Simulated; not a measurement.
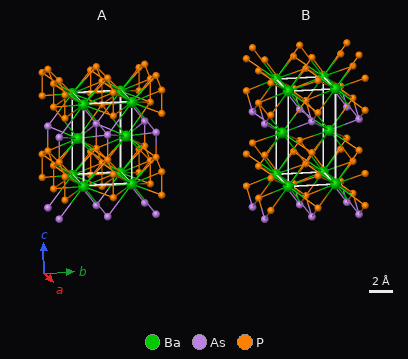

Two geometries of solid Ba$_{2}$AsP$_{3}$ (built on the Y2Cu3Si-25 type type), drawn at one scale. One is the start of a relaxation, the other its converged end. Style: ball-and-stick. Shown: the cell of the calculation, slightly off an axis.

All numbers below come from DFT, PBEsol, plane waves, PAW. (plane-wave cutoff 420 eV; k-point mesh 4 × 6 × 4; occupations fermi dirac; smearing width 0.03 eV; no spin polarisation; cell and atoms relaxed; force threshold 0.01 eV/Å; at most 120 steps)

Question: Which one is relaxed?

Answer: Structure A is the relaxed one. The atom that moves furthest relative to the cell is a P atom (0.61 Å along +c). Largest moves by element: P 0.61 Å, As 0.48 Å, Ba 0.10 Å. The drawn cell changes as follows: a 4.941 → 4.596 Å (−7.0 %), b 4.337 → 4.451 Å (+2.6 %), c 8.767 → 7.520 Å (−14.2 %); the volume changes by −18.1 %. Some distances before and after: P–P 2.951 → 2.141 Å, As–P 2.869 → 2.282 Å, P–P 2.930 → 2.442 Å, Ba–P 3.687 → 3.239 Å. New bonds form, among them: As–P (2.87 → 2.28 Å), P–P (2.95 → 2.14 Å). Bond angles that change, for instance: Ba–P–Ba 129.6° → 158.3°, Ba–As–Ba 131.2° → 154.2°, Ba–P–Ba 72.1° → 86.8°. Within 0.06 Å the space group is Pmm2 at the start and Pmm2 at the end; at a tighter tolerance small leftover displacements or strains of the cell lower it. Over 11 accepted moves (14 points after the start) the energy falls by 2.761 eV per cell of the calculation. Largest force component: 0.17 eV/Å at the start, 0.003 eV/Å at the end. The pressure goes from −8.65 to 0.00 GPa. The line search rejected the trial steps at points 8, 12 of the run. The SCF was repeated once at an unchanged geometry on a basis and grid sized afresh for the cell, which shifted the energy by 1.3 meV per cell of the calculation at most. Cost: 3.6 min on 2 threads of Arm Neoverse V2 (shared host), peak memory 0.54 GiB.
